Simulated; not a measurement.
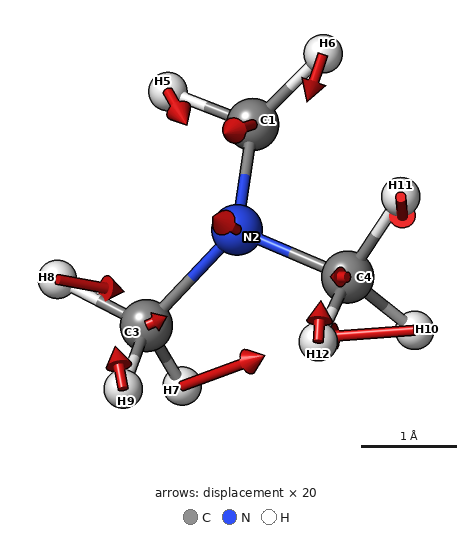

A relaxation of C$_{3}$H$_{8}$N (multiplicity 2). The starting structure is drawn; red arrows show the displacements, 20 times their true length. The two geometries are superimposed by the best rigid fit.

A ball-and-stick model, seen at a tilt.

The start comes from PBE-D4/def2-SVP.

Theory: UKS PBE0-D4/def2-TZVP. (force threshold 0.005 eV/Å; at most 150 steps)

Q: Which element moves most?

A: Hydrogen: up to 0.058 Å, against 0.034 Å for carbon.

Q: What did the optimiser do to the structure, and how much energy did it gain?

A: The atom that moves furthest after the best rigid fit is H7 (0.058 Å). By element the largest moves are H 0.058 Å, C 0.034 Å, N 0.026 Å. Among the contacts that change: C3–H7 1.120 → 1.101 Å, C1–H5 1.100 → 1.082 Å, C3–H8 1.109 → 1.091 Å, C1–N2 1.389 → 1.374 Å. After 5 accepted moves (6 points after the start) the energy has fallen by 0.055 eV. Largest force component: 0.57 eV/Å at the start, 0.00049 eV/Å at the end. The line search rejected the trial step at point 2 of the run, counted from 0.

Time and hardware: a run of the PBE0-D4/def2-TZVP relaxation behind this (12 atoms in its input) took 17 s (wall time) on 4 threads of Arm Neoverse V2. Command: `dft run in.yaml --threads 4 --pin off --events-out ev --progress --plain --max-ram 10444MiB`. The host was shared, and the program was a development build.
